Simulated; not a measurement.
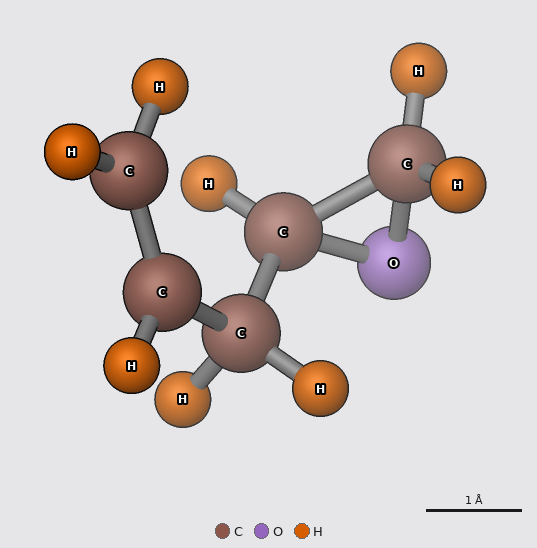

This is the input geometry for a relaxation of C₅H₈O (coarse preliminary run). Style: ball-and-stick. Shown from a free direction.

The start comes from a force field.

The calculation used RKS PBE-D4/def2-SVP.

Input file:
```yaml
crystal:
  periodic: [false, false, false]
  atoms:
    - {symbol: C, position_ang: [-1.913100, -0.054800, 0.671500]}
    - {symbol: C, position_ang: [-0.763900, 0.189700, 1.360100]}
    - {symbol: C, position_ang: [0.644500, -0.016100, 0.831800]}
    - {symbol: C, position_ang: [0.774200, -0.548000, -0.548000]}
    - {symbol: C, position_ang: [0.852000, 0.354300, -1.738300]}
    - {symbol: O, position_ang: [1.988800, -0.209300, -1.176100]}
    - {symbol: H, position_ang: [-1.956600, -0.369300, -0.379100]}
    - {symbol: H, position_ang: [-2.847900, 0.105700, 1.130600]}
    - {symbol: H, position_ang: [-0.817200, 0.526400, 2.334000]}
    - {symbol: H, position_ang: [1.134500, -0.732900, 1.500300]}
    - {symbol: H, position_ang: [1.200500, 0.894800, 0.943300]}
    - {symbol: H, position_ang: [0.401600, -1.539200, -0.692300]}
    - {symbol: H, position_ang: [0.695900, 1.395600, -1.550000]}
    - {symbol: H, position_ang: [0.533100, 0.016800, -2.680200]}
basis:
  gaussian: {orbitals: def2-SVP}
hamiltonian: {xc: pbe, dispersion: d4}
relax: {f_tol: 0.03, max_steps: 200}
```

Question: What does the optimiser find from here?

Answer: The energy falls by 0.397 eV in 5 accepted moves (6 points after the start). The largest force component goes from 3.6 to 0.019 eV/Å. The line search rejected the trial step at point 2 of the run, counted from 0. The largest move after the best rigid fit is that of H13, 0.13 Å. By element the largest moves are H 0.13 Å, O 0.11 Å, C 0.04 Å. Some distances before and after: C2–H9 1.032 → 1.105 Å, C5–H14 1.050 → 1.107 Å, C1–H8 1.054 → 1.101 Å, C5–O6 1.388 → 1.429 Å. Bond angles that change, for instance: O6–C4–H12 117.6° → 114.3°, C4–C5–H13 116.1° → 119.0°, O6–C5–H14 118.8° → 116.0°. The run took about 40 core-seconds on a shared host.

The structure at the end:

```xyz
14

C    -1.9018   -0.0509    0.6630
C    -0.7726    0.1498    1.3652
C     0.6351   -0.0003    0.8545
C     0.7570   -0.5382   -0.5525
C     0.8457    0.3542   -1.7240
O     2.0042   -0.3094   -1.2156
H    -1.8883   -0.3546   -0.3963
H    -2.8912    0.0868    1.1270
H    -0.8562    0.4573    2.4237
H     1.2026   -0.6666    1.5448
H     1.1648    0.9779    0.9076
H     0.3359   -1.5526   -0.7096
H     0.8086    1.4504   -1.5681
H     0.4826    0.0099   -2.7120
```

The end point in the same view:

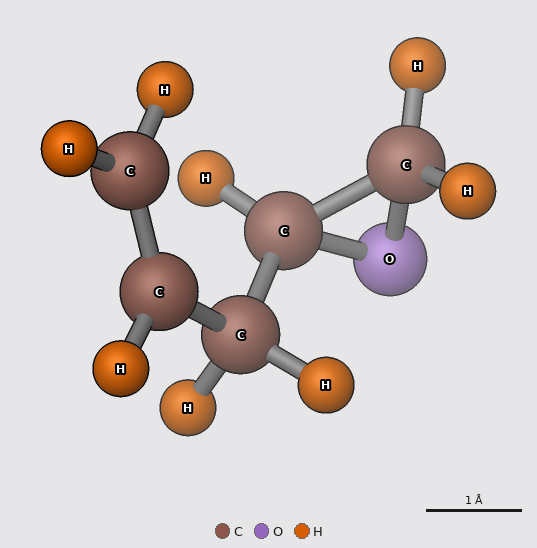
